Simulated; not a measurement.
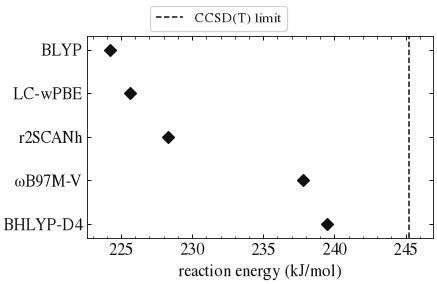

Electronic reaction energy of CH₃AlF₂ (F[CH2][AlH][F]) + C₂H₇FSi₂ (FC1([SiH3])C[SiH2]1) → CH₆AlFSi (F[CH2][AlH][SiH3]) + C₂H₄F₂Si (FC1(F)C[SiH2]1) (SMILES in brackets) at several levels (functionals in def2-TZVPP unless a basis is named), isolated molecules at PBE0-D4 triple-zeta geometries, minima by their frequencies, no zero-point or thermal terms. The line is frozen-core CCSD(T) at the basis limit (MP2 extrapolated from triple and quadruple zeta, plus CCSD(T) less MP2 in a smaller set). No dispersion term is added to BLYP, LC-wPBE and r2SCANh. The limit lies 7.4 kJ/mol from CCSD(T)/def2-TZVPP, so the line itself is uncertain by a part of that.

> What do zero-point energy and temperature add?

Zero-point change −2.6 kJ/mol; at 298.15 K and 1 bar the CCSD(T) limit plus thermal terms gives an enthalpy of reaction of 243.5 and a free energy of 239.4 kJ/mol (harmonic PBE0-D4 modes, ideal gas).

> What range do the values span, the line included?

From 224.3 kJ/mol (BLYP) to 245.3 kJ/mol (CCSD(T) limit).

Known limits of this run: one conformer of each flexible molecule.
